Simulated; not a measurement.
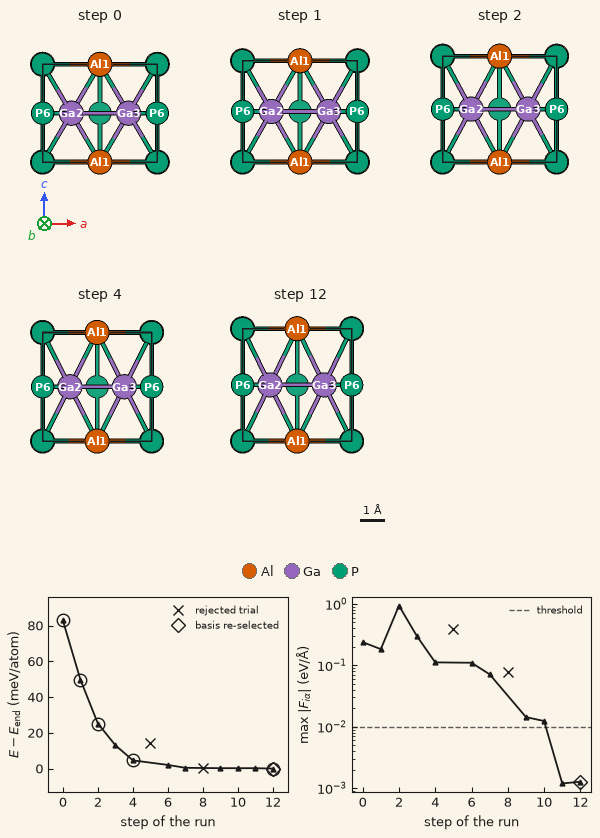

Frames of a relaxation of crystalline AlGa2P3 (built on the CeAl2Cu3-65 type type), marked on the history of the run. Style: ball-and-stick. Shown: the conventional cell (2 times the calculation's cell), along the b axis. Lengths and directions refer to the drawn axes.

Method: DFT, r2SCAN+rVV10, plane waves, PAW. Settings: plane-wave cutoff 500 eV; k-point mesh 6 × 6 × 6; occupations fermi dirac; smearing width 0.03 eV; no spin polarisation; cell and atoms relaxed; force threshold 0.01 eV/Å; at most 120 steps.

**What happens along the run?**

Over 9 accepted moves (12 points after the start) the energy falls by 82.9 meV per atom. The largest force component goes from 0.24 to 0.0013 eV/Å. The pressure goes from 1.86 to 0.01 GPa. The line search rejected the trial steps at points 5, 8 of the run, counted from 0. At 1 point the geometry stayed and the basis and grid were re-selected for the new cell (energy shift of 0.2 meV per atom at most each time). The largest moves relative to the cell, 0.007 Å, are those of P atoms. Ga and Al stay in place. The drawn cell changes as follows: a 4.883 → 4.642 Å (−4.9 %), b 10.902 → 10.323 Å (−5.3 %), c 4.164 → 4.786 Å (+14.9 %); the volume changes by +3.4 %. Among the contacts that change: P–P 2.397 → 2.647 Å, Ga–P 2.862 → 3.029 Å, Ga–P 2.986 → 2.830 Å, Al–P 2.715 → 2.582 Å. Among the angles between lasting bonds that change: P–P–P 120.6° → 129.4°, P–P–P 60.3° → 64.7°. The space group stays Cmmm (No. 65). Cost: 4.4 min on 2 threads of Arm Neoverse V1 (shared host), peak memory 0.93 GiB. Energy changes below include the shifts from bases selected anew. From step 0 to 1: volume +1.1 %, energy −33.0 meV per atom. From step 1 to 2: volume −1.5 %, energy −24.6 meV per atom. From step 2 to 4: P atoms move most (0.03 Å), volume +1.2 %, energy −20.6 meV per atom. From step 4 to 12: P atoms move most (0.02 Å), volume +2.6 %, energy −4.6 meV per atom.

```csv
step,"E − E(0), meV/atom","largest force component, eV/Å","pressure, GPa","volume, Å³/atom",note
0,0.00,0.2390,1.86,18.476,
1,-33.04,0.1837,0.44,18.684,
2,-57.64,0.9393,0.99,18.410,
3,-69.78,0.2958,0.04,18.478,
4,-78.24,0.1118,0.36,18.626,
5,-68.46,0.3847,1.94,18.636,rejected
6,-80.80,0.1103,0.38,18.776,
7,-82.40,0.0714,0.08,19.046,
8,-82.24,0.0775,-0.01,19.159,rejected
9,-82.61,0.0144,0.02,19.101,
10,-82.61,0.0124,0.02,19.111,
11,-82.61,0.0012,0.01,19.111,
12,-82.86,0.0013,0.01,19.111,"same geometry, new basis"
```
